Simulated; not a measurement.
## Si₂H₆: molecular dynamics (part 1 of 3)

Si₂H₆, computed with RKS PBE/def2-SVP.

It belongs to a series of runs on one base structure; here: dynamics from the highest image of the converged band. Figures and captions count atoms from 1; the log counts them from 0 in places.

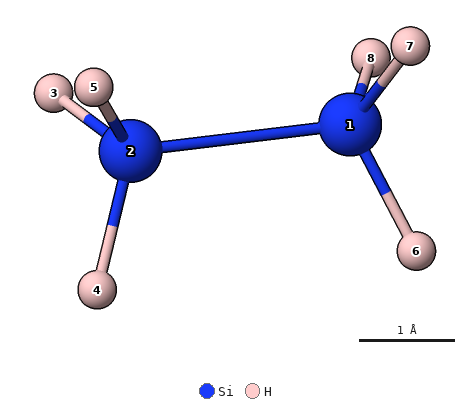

*The starting structure (ball-and-stick view, seen at a tilt; atoms are numbered from 1 in the order of the input).*

### Input
```yaml
crystal:
  periodic: [false, false, false]
  atoms:
    - { symbol: Si, position_ang: [0.359351, 0.003171, -0.048115] }
    - { symbol: Si, position_ang: [1.024135, -0.004833, 2.221205] }
    - { symbol: H, position_ang: [0.10476, -0.873153, 3.036126] }
    - { symbol: H, position_ang: [2.426712, -0.532756, 2.363438] }
    - { symbol: H, position_ang: [0.98321, 1.390555, 2.786006] }
    - { symbol: H, position_ang: [1.472884, -0.488396, -0.93256] }
    - { symbol: H, position_ang: [-0.013581, 1.396096, -0.482947] }
    - { symbol: H, position_ang: [-0.835272, -0.890684, -0.249257] }
basis:
  gaussian: { orbitals: def2-SVP }
hamiltonian:
  xc: pbe
md:
  timestep: 0.5
  n_steps: 200
  ensemble: nve
  temperature: 300.0
  initial_velocities: maxwell_boltzmann
  seed: 7138
```

Run as:
```bash
dft run input.yaml --threads 1 --pin off --max-ram 2048MiB --backend cpu --events-out ev --progress --plain --runs-dir out
```

### What the program printed
```
Engine: dft, x86_64-unknown-linux-gnu
Functional definition: PBE
  parameter kappa = 0.804
  parameter beta = 0.06672455060314922
  exchange = pbe_x(kappa = kappa, mu = beta*pi^2/3)
  correlation = pbe_c(beta = beta)
740 factors; their error is unknown
mean field evaluation 1: about -15837.9725 eV, gradient 1.4e1 eV
mean field evaluation 2: about -15838.7334 eV, gradient 5.5e0 eV
mean field evaluation 4: about -15838.8715 eV, gradient 1.6e-1 eV
mean field evaluation 8: about -15838.8028 eV, gradient 1.5e-2 eV
mean field -15838.80276721 eV, -582.0652657689 hartree, gradient 1.8e-5 eV, S^2 0.000000; 0 other end points of the search recorded, 0 dependent functions left out
the calculation of the forces begins
reference -15838.80280078 eV, -582.0652670026 hartree; 17, 17 occupied and 49, 49 virtual orbitals, 740 factors
md step     0: t =     0.00 fs  T =   300.0 K  F+E_penalty+E_count = -15838.80276721 eV  E_kin = 0.232668 eV  conserved = -15838.57009921 eV  (20 SCF iters)
these checks for a lower state are left out or cut short: starts, cluster_reference, orbital_swaps, neighbouring_geometries, increment
740 factors; their error is unknown
mean field evaluation 16: about -15838.7996 eV, gradient 1.2e-1 eV
mean field -15838.79958620 eV, -582.0651488689 hartree, gradient 8.1e-6 eV, S^2 0.000000; 0 other end points of the search recorded, 0 dependent functions left out
the calculation of the forces begins
reference -15838.79961976 eV, -582.0651501022 hartree; 17, 17 occupied and 49, 49 virtual orbitals, 740 factors
md step     1: t =     0.50 fs  T =   295.9 K  F+E_penalty+E_count = -15838.79958620 eV  E_kin = 0.229517 eV  conserved = -15838.57006963 eV  (25 SCF iters)
[... from here on the SCF iterations and repeated set-up lines of each step are left out, up to the last step ...]
md step     2: t =     1.00 fs  T =   283.5 K  F+E_penalty+E_count = -15838.78985822 eV  E_kin = 0.219876 eV  conserved = -15838.56998243 eV  (25 SCF iters)
md step     3: t =     1.50 fs  T =   264.4 K  F+E_penalty+E_count = -15838.77494416 eV  E_kin = 0.205090 eV  conserved = -15838.56985466 eV  (25 SCF iters)
md step     4: t =     2.00 fs  T =   241.3 K  F+E_penalty+E_count = -15838.75684782 eV  E_kin = 0.187141 eV  conserved = -15838.56970710 eV  (25 SCF iters)
md step     5: t =     2.50 fs  T =   217.0 K  F+E_penalty+E_count = -15838.73788739 eV  E_kin = 0.168324 eV  conserved = -15838.56956330 eV  (25 SCF iters)
md step     6: t =     3.00 fs  T =   194.5 K  F+E_penalty+E_count = -15838.72032686 eV  E_kin = 0.150881 eV  conserved = -15838.56944554 eV  (25 SCF iters)
md step     7: t =     3.50 fs  T =   176.2 K  F+E_penalty+E_count = -15838.70602896 eV  E_kin = 0.136659 eV  conserved = -15838.56937036 eV  (25 SCF iters)
md step     8: t =     4.00 fs  T =   163.6 K  F+E_penalty+E_count = -15838.69618960 eV  E_kin = 0.126843 eV  conserved = -15838.56934671 eV  (25 SCF iters)
md step     9: t =     4.50 fs  T =   157.1 K  F+E_penalty+E_count = -15838.69119404 eV  E_kin = 0.121820 eV  conserved = -15838.56937437 eV  (26 SCF iters)
md step    10: t =     5.00 fs  T =   156.2 K  F+E_penalty+E_count = -15838.69061465 eV  E_kin = 0.121169 eV  conserved = -15838.56944538 eV  (26 SCF iters)
md step    11: t =     5.50 fs  T =   159.6 K  F+E_penalty+E_count = -15838.69333509 eV  E_kin = 0.123789 eV  conserved = -15838.56954579 eV  (26 SCF iters)
md step    12: t =     6.00 fs  T =   165.2 K  F+E_penalty+E_count = -15838.69776780 eV  E_kin = 0.128108 eV  conserved = -15838.56965994 eV  (26 SCF iters)
md step    13: t =     6.50 fs  T =   170.6 K  F+E_penalty+E_count = -15838.70211261 eV  E_kin = 0.132343 eV  conserved = -15838.56976987 eV  (25 SCF iters)
md step    14: t =     7.00 fs  T =   173.8 K  F+E_penalty+E_count = -15838.70462863 eV  E_kin = 0.134767 eV  conserved = -15838.56986147 eV  (25 SCF iters)
md step    15: t =     7.50 fs  T =   172.7 K  F+E_penalty+E_count = -15838.70387568 eV  E_kin = 0.133954 eV  conserved = -15838.56992129 eV  (25 SCF iters)
md step    16: t =     8.00 fs  T =   166.3 K  F+E_penalty+E_count = -15838.69892427 eV  E_kin = 0.128985 eV  conserved = -15838.56993938 eV  (22 SCF iters)
md step    17: t =     8.50 fs  T =   154.2 K  F+E_penalty+E_count = -15838.68951300 eV  E_kin = 0.119603 eV  conserved = -15838.56990975 eV  (25 SCF iters)
md step    18: t =     9.00 fs  T =   137.1 K  F+E_penalty+E_count = -15838.67614049 eV  E_kin = 0.106307 eV  conserved = -15838.56983330 eV  (25 SCF iters)
md step    19: t =     9.50 fs  T =   116.5 K  F+E_penalty+E_count = -15838.66006081 eV  E_kin = 0.090345 eV  conserved = -15838.56971587 eV  (25 SCF iters)
md step    20: t =    10.00 fs  T =    94.9 K  F+E_penalty+E_count = -15838.64316820 eV  E_kin = 0.073595 eV  conserved = -15838.56957345 eV  (25 SCF iters)
md step    21: t =    10.50 fs  T =    75.2 K  F+E_penalty+E_count = -15838.62774259 eV  E_kin = 0.058314 eV  conserved = -15838.56942868 eV  (25 SCF iters)
md step    22: t =    11.00 fs  T =    60.3 K  F+E_penalty+E_count = -15838.61608218 eV  E_kin = 0.046773 eV  conserved = -15838.56930941 eV  (25 SCF iters)
md step    23: t =    11.50 fs  T =    52.6 K  F+E_penalty+E_count = -15838.61007066 eV  E_kin = 0.040829 eV  conserved = -15838.56924136 eV  (19 SCF iters)
md step    24: t =    12.00 fs  T =    53.6 K  F+E_penalty+E_count = -15838.61077663 eV  E_kin = 0.041535 eV  conserved = -15838.56924184 eV  (19 SCF iters)
md step    25: t =    12.50 fs  T =    63.0 K  F+E_penalty+E_count = -15838.61818792 eV  E_kin = 0.048874 eV  conserved = -15838.56931418 eV  (19 SCF iters)
md step    26: t =    13.00 fs  T =    79.6 K  F+E_penalty+E_count = -15838.63116314 eV  E_kin = 0.061717 eV  conserved = -15838.56944611 eV  (25 SCF iters)
md step    27: t =    13.50 fs  T =   100.6 K  F+E_penalty+E_count = -15838.64762510 eV  E_kin = 0.078013 eV  conserved = -15838.56961229 eV  (25 SCF iters)
md step    28: t =    14.00 fs  T =   122.7 K  F+E_penalty+E_count = -15838.66495409 eV  E_kin = 0.095173 eV  conserved = -15838.56978101 eV  (25 SCF iters)
md step    29: t =    14.50 fs  T =   142.6 K  F+E_penalty+E_count = -15838.68048286 eV  E_kin = 0.110562 eV  conserved = -15838.56992100 eV  (25 SCF iters)
md step    30: t =    15.00 fs  T =   157.3 K  F+E_penalty+E_count = -15838.69198147 eV  E_kin = 0.121972 eV  conserved = -15838.57000920 eV  (25 SCF iters)
md step    31: t =    15.50 fs  T =   165.0 K  F+E_penalty+E_count = -15838.69802929 eV  E_kin = 0.127995 eV  conserved = -15838.57003412 eV  (25 SCF iters)
md step    32: t =    16.00 fs  T =   165.3 K  F+E_penalty+E_count = -15838.69821423 eV  E_kin = 0.128219 eV  conserved = -15838.56999535 eV  (25 SCF iters)
md step    33: t =    16.50 fs  T =   158.9 K  F+E_penalty+E_count = -15838.69314214 eV  E_kin = 0.123241 eV  conserved = -15838.56990130 eV  (25 SCF iters)
md step    34: t =    17.00 fs  T =   147.6 K  F+E_penalty+E_count = -15838.68427848 eV  E_kin = 0.114506 eV  conserved = -15838.56977234 eV  (26 SCF iters)
md step    35: t =    17.50 fs  T =   134.1 K  F+E_penalty+E_count = -15838.67364476 eV  E_kin = 0.104013 eV  conserved = -15838.56963199 eV  (23 SCF iters)
md step    36: t =    18.00 fs  T =   121.1 K  F+E_penalty+E_count = -15838.66344550 eV  E_kin = 0.093940 eV  conserved = -15838.56950508 eV  (26 SCF iters)
md step    37: t =    18.50 fs  T =   111.2 K  F+E_penalty+E_count = -15838.65568100 eV  E_kin = 0.086268 eV  conserved = -15838.56941254 eV  (26 SCF iters)
md step    38: t =    19.00 fs  T =   106.3 K  F+E_penalty+E_count = -15838.65181795 eV  E_kin = 0.082450 eV  conserved = -15838.56936766 eV  (26 SCF iters)
md step    39: t =    19.50 fs  T =   107.3 K  F+E_penalty+E_count = -15838.65257364 eV  E_kin = 0.083199 eV  conserved = -15838.56937476 eV  (19 SCF iters)
md step    40: t =    20.00 fs  T =   114.0 K  F+E_penalty+E_count = -15838.65784267 eV  E_kin = 0.088413 eV  conserved = -15838.56942925 eV  (26 SCF iters)
md step    41: t =    20.50 fs  T =   125.4 K  F+E_penalty+E_count = -15838.66676502 eV  E_kin = 0.097245 eV  conserved = -15838.56951976 eV  (26 SCF iters)
md step    42: t =    21.00 fs  T =   139.6 K  F+E_penalty+E_count = -15838.67790350 eV  E_kin = 0.108272 eV  conserved = -15838.56963138 eV  (25 SCF iters)
md step    43: t =    21.50 fs  T =   154.4 K  F+E_penalty+E_count = -15838.68948254 eV  E_kin = 0.119735 eV  conserved = -15838.56974738 eV  (25 SCF iters)
md step    44: t =    22.00 fs  T =   167.4 K  F+E_penalty+E_count = -15838.69964800 eV  E_kin = 0.129794 eV  conserved = -15838.56985370 eV  (25 SCF iters)
md step    45: t =    22.50 fs  T =   176.4 K  F+E_penalty+E_count = -15838.70670706 eV  E_kin = 0.136770 eV  conserved = -15838.56993682 eV  (25 SCF iters)
md step    46: t =    23.00 fs  T =   179.7 K  F+E_penalty+E_count = -15838.70934275 eV  E_kin = 0.139357 eV  conserved = -15838.56998565 eV  (25 SCF iters)
md step    47: t =    23.50 fs  T =   176.4 K  F+E_penalty+E_count = -15838.70678989 eV  E_kin = 0.136798 eV  conserved = -15838.56999152 eV  (25 SCF iters)
md step    48: t =    24.00 fs  T =   166.4 K  F+E_penalty+E_count = -15838.69896792 eV  E_kin = 0.129017 eV  conserved = -15838.56995043 eV  (25 SCF iters)
md step    49: t =    24.50 fs  T =   150.5 K  F+E_penalty+E_count = -15838.68655065 eV  E_kin = 0.116687 eV  conserved = -15838.56986366 eV  (25 SCF iters)
md step    50: t =    25.00 fs  T =   130.5 K  F+E_penalty+E_count = -15838.67094811 eV  E_kin = 0.101210 eV  conserved = -15838.56973843 eV  (25 SCF iters)
md step    51: t =    25.50 fs  T =   109.1 K  F+E_penalty+E_count = -15838.65417565 eV  E_kin = 0.084585 eV  conserved = -15838.56959053 eV  (25 SCF iters)
md step    52: t =    26.00 fs  T =    89.2 K  F+E_penalty+E_count = -15838.63859301 eV  E_kin = 0.069150 eV  conserved = -15838.56944347 eV  (25 SCF iters)
md step    53: t =    26.50 fs  T =    73.8 K  F+E_penalty+E_count = -15838.62653173 eV  E_kin = 0.057207 eV  conserved = -15838.56932425 eV  (25 SCF iters)
md step    54: t =    27.00 fs  T =    65.3 K  F+E_penalty+E_count = -15838.61987155 eV  E_kin = 0.050614 eV  conserved = -15838.56925749 eV  (22 SCF iters)
md step    55: t =    27.50 fs  T =    65.0 K  F+E_penalty+E_count = -15838.61965902 eV  E_kin = 0.050400 eV  conserved = -15838.56925880 eV  (19 SCF iters)
md step    56: t =    28.00 fs  T =    72.9 K  F+E_penalty+E_count = -15838.62586988 eV  E_kin = 0.056540 eV  conserved = -15838.56932955 eV  (19 SCF iters)
md step    57: t =    28.50 fs  T =    87.6 K  F+E_penalty+E_count = -15838.63738994 eV  E_kin = 0.067934 eV  conserved = -15838.56945617 eV  (25 SCF iters)
md step    58: t =    29.00 fs  T =   106.5 K  F+E_penalty+E_count = -15838.65222820 eV  E_kin = 0.082615 eV  conserved = -15838.56961283 eV  (25 SCF iters)
md step    59: t =    29.50 fs  T =   126.5 K  F+E_penalty+E_count = -15838.66791434 eV  E_kin = 0.098145 eV  conserved = -15838.56976920 eV  (25 SCF iters)
md step    60: t =    30.00 fs  T =   144.5 K  F+E_penalty+E_count = -15838.68197795 eV  E_kin = 0.112082 eV  conserved = -15838.56989622 eV  (25 SCF iters)
md step    61: t =    30.50 fs  T =   157.9 K  F+E_penalty+E_count = -15838.69240413 eV  E_kin = 0.122432 eV  conserved = -15838.56997247 eV  (25 SCF iters)
md step    62: t =    31.00 fs  T =   165.0 K  F+E_penalty+E_count = -15838.69797247 eV  E_kin = 0.127985 eV  conserved = -15838.56998734 eV  (25 SCF iters)
md step    63: t =    31.50 fs  T =   165.7 K  F+E_penalty+E_count = -15838.69843019 eV  E_kin = 0.128487 eV  conserved = -15838.56994286 eV  (25 SCF iters)
md step    64: t =    32.00 fs  T =   160.7 K  F+E_penalty+E_count = -15838.69447991 eV  E_kin = 0.124632 eV  conserved = -15838.56984741 eV  (25 SCF iters)
md step    65: t =    32.50 fs  T =   152.0 K  F+E_penalty+E_count = -15838.68761857 eV  E_kin = 0.117898 eV  conserved = -15838.56972062 eV  (25 SCF iters)
md step    66: t =    33.00 fs  T =   142.2 K  F+E_penalty+E_count = -15838.67984232 eV  E_kin = 0.110257 eV  conserved = -15838.56958495 eV  (25 SCF iters)
md step    67: t =    33.50 fs  T =   133.9 K  F+E_penalty+E_count = -15838.67328981 eV  E_kin = 0.103826 eV  conserved = -15838.56946400 eV  (25 SCF iters)
md step    68: t =    34.00 fs  T =   129.6 K  F+E_penalty+E_count = -15838.66987399 eV  E_kin = 0.100496 eV  conserved = -15838.56937761 eV  (26 SCF iters)
md step    69: t =    34.50 fs  T =   131.0 K  F+E_penalty+E_count = -15838.67096887 eV  E_kin = 0.101630 eV  conserved = -15838.56933858 eV  (26 SCF iters)
md step    70: t =    35.00 fs  T =   139.1 K  F+E_penalty+E_count = -15838.67720210 eV  E_kin = 0.107851 eV  conserved = -15838.56935107 eV  (26 SCF iters)
md step    71: t =    35.50 fs  T =   153.4 K  F+E_penalty+E_count = -15838.68838281 eV  E_kin = 0.118972 eV  conserved = -15838.56941094 eV  (25 SCF iters)
md step    72: t =    36.00 fs  T =   172.9 K  F+E_penalty+E_count = -15838.70356363 eV  E_kin = 0.134056 eV  conserved = -15838.56950725 eV  (22 SCF iters)
md step    73: t =    36.50 fs  T =   195.5 K  F+E_penalty+E_count = -15838.72121039 eV  E_kin = 0.151585 eV  conserved = -15838.56962523 eV  (25 SCF iters)
md step    74: t =    37.00 fs  T =   218.8 K  F+E_penalty+E_count = -15838.73943573 eV  E_kin = 0.169687 eV  conserved = -15838.56974896 eV  (25 SCF iters)
md step    75: t =    37.50 fs  T =   240.3 K  F+E_penalty+E_count = -15838.75625472 eV  E_kin = 0.186391 eV  conserved = -15838.56986407 eV  (25 SCF iters)
md step    76: t =    38.00 fs  T =   257.7 K  F+E_penalty+E_count = -15838.76982758 eV  E_kin = 0.199871 eV  conserved = -15838.56995659 eV  (25 SCF iters)
md step    77: t =    38.50 fs  T =   269.0 K  F+E_penalty+E_count = -15838.77867854 eV  E_kin = 0.208664 eV  conserved = -15838.57001473 eV  (25 SCF iters)
md step    78: t =    39.00 fs  T =   273.2 K  F+E_penalty+E_count = -15838.78187801 eV  E_kin = 0.211848 eV  conserved = -15838.57003016 eV  (25 SCF iters)
md step    79: t =    39.50 fs  T =   269.7 K  F+E_penalty+E_count = -15838.77917688 eV  E_kin = 0.209179 eV  conserved = -15838.56999761 eV  (25 SCF iters)
md step    80: t =    40.00 fs  T =   259.4 K  F+E_penalty+E_count = -15838.77108311 eV  E_kin = 0.201164 eV  conserved = -15838.56991952 eV  (25 SCF iters)
md step    81: t =    40.50 fs  T =   243.7 K  F+E_penalty+E_count = -15838.75884146 eV  E_kin = 0.189039 eV  conserved = -15838.56980272 eV  (25 SCF iters)
md step    82: t =    41.00 fs  T =   225.2 K  F+E_penalty+E_count = -15838.74430747 eV  E_kin = 0.174645 eV  conserved = -15838.56966272 eV  (25 SCF iters)
md step    83: t =    41.50 fs  T =   206.5 K  F+E_penalty+E_count = -15838.72969243 eV  E_kin = 0.160170 eV  conserved = -15838.56952232 eV  (26 SCF iters)
md step    84: t =    42.00 fs  T =   190.6 K  F+E_penalty+E_count = -15838.71720226 eV  E_kin = 0.147795 eV  conserved = -15838.56940775 eV  (26 SCF iters)
md step    85: t =    42.50 fs  T =   179.6 K  F+E_penalty+E_count = -15838.70862928 eV  E_kin = 0.139287 eV  conserved = -15838.56934265 eV  (26 SCF iters)
md step    86: t =    43.00 fs  T =   174.9 K  F+E_penalty+E_count = -15838.70498738 eV  E_kin = 0.135646 eV  conserved = -15838.56934155 eV  (26 SCF iters)
md step    87: t =    43.50 fs  T =   176.5 K  F+E_penalty+E_count = -15838.70628791 eV  E_kin = 0.136883 eV  conserved = -15838.56940513 eV  (26 SCF iters)
md step    88: t =    44.00 fs  T =   183.1 K  F+E_penalty+E_count = -15838.71152670 eV  E_kin = 0.142006 eV  conserved = -15838.56952099 eV  (26 SCF iters)
md step    89: t =    44.50 fs  T =   192.4 K  F+E_penalty+E_count = -15838.71888896 eV  E_kin = 0.149225 eV  conserved = -15838.56966429 eV  (25 SCF iters)
md step    90: t =    45.00 fs  T =   201.6 K  F+E_penalty+E_count = -15838.72613075 eV  E_kin = 0.156326 eV  conserved = -15838.56980522 eV  (22 SCF iters)
md step    91: t =    45.50 fs  T =   207.8 K  F+E_penalty+E_count = -15838.73103879 eV  E_kin = 0.161123 eV  conserved = -15838.56991617 eV  (25 SCF iters)
md step    92: t =    46.00 fs  T =   208.7 K  F+E_penalty+E_count = -15838.73186405 eV  E_kin = 0.161888 eV  conserved = -15838.56997633 eV  (25 SCF iters)
md step    93: t =    46.50 fs  T =   203.3 K  F+E_penalty+E_count = -15838.72764741 eV  E_kin = 0.157671 eV  conserved = -15838.56997686 eV  (25 SCF iters)
md step    94: t =    47.00 fs  T =   191.4 K  F+E_penalty+E_count = -15838.71837903 eV  E_kin = 0.148460 eV  conserved = -15838.56991893 eV  (25 SCF iters)
md step    95: t =    47.50 fs  T =   174.3 K  F+E_penalty+E_count = -15838.70498307 eV  E_kin = 0.135171 eV  conserved = -15838.56981161 eV  (25 SCF iters)
md step    96: t =    48.00 fs  T =   154.0 K  F+E_penalty+E_count = -15838.68914723 eV  E_kin = 0.119472 eV  conserved = -15838.56967538 eV  (26 SCF iters)
md step    97: t =    48.50 fs  T =   133.4 K  F+E_penalty+E_count = -15838.67301560 eV  E_kin = 0.103482 eV  conserved = -15838.56953394 eV  (26 SCF iters)
md step    98: t =    49.00 fs  T =   115.3 K  F+E_penalty+E_count = -15838.65881582 eV  E_kin = 0.089404 eV  conserved = -15838.56941181 eV  (26 SCF iters)
md step    99: t =    49.50 fs  T =   102.1 K  F+E_penalty+E_count = -15838.64847689 eV  E_kin = 0.079148 eV  conserved = -15838.56932868 eV  (26 SCF iters)
md step   100: t =    50.00 fs  T =    95.4 K  F+E_penalty+E_count = -15838.64331366 eV  E_kin = 0.074016 eV  conserved = -15838.56929728 eV  (19 SCF iters)
md step   101: t =    50.50 fs  T =    96.1 K  F+E_penalty+E_count = -15838.64383017 eV  E_kin = 0.074510 eV  conserved = -15838.56931972 eV  (19 SCF iters)
md step   102: t =    51.00 fs  T =   103.5 K  F+E_penalty+E_count = -15838.64967889 eV  E_kin = 0.080290 eV  conserved = -15838.56938918 eV  (26 SCF iters)
md step   103: t =    51.50 fs  T =   116.4 K  F+E_penalty+E_count = -15838.65976507 eV  E_kin = 0.090273 eV  conserved = -15838.56949207 eV  (26 SCF iters)
md step   104: t =    52.00 fs  T =   132.6 K  F+E_penalty+E_count = -15838.67245996 eV  E_kin = 0.102848 eV  conserved = -15838.56961188 eV  (25 SCF iters)
md step   105: t =    52.50 fs  T =   149.7 K  F+E_penalty+E_count = -15838.68586591 eV  E_kin = 0.116135 eV  conserved = -15838.56973072 eV  (25 SCF iters)
md step   106: t =    53.00 fs  T =   165.4 K  F+E_penalty+E_count = -15838.69808961 eV  E_kin = 0.128255 eV  conserved = -15838.56983446 eV  (25 SCF iters)
md step   107: t =    53.50 fs  T =   177.4 K  F+E_penalty+E_count = -15838.70747949 eV  E_kin = 0.137568 eV  conserved = -15838.56991158 eV  (25 SCF iters)
```

The PBE/def2-SVP dynamics run behind this (8 atoms in its input) took 4 min (wall time) on one thread of AMD EPYC 7R43 (Zen 3), with a peak memory of 0.12 GiB. The host was shared, so the time is rough. The program was a development build.
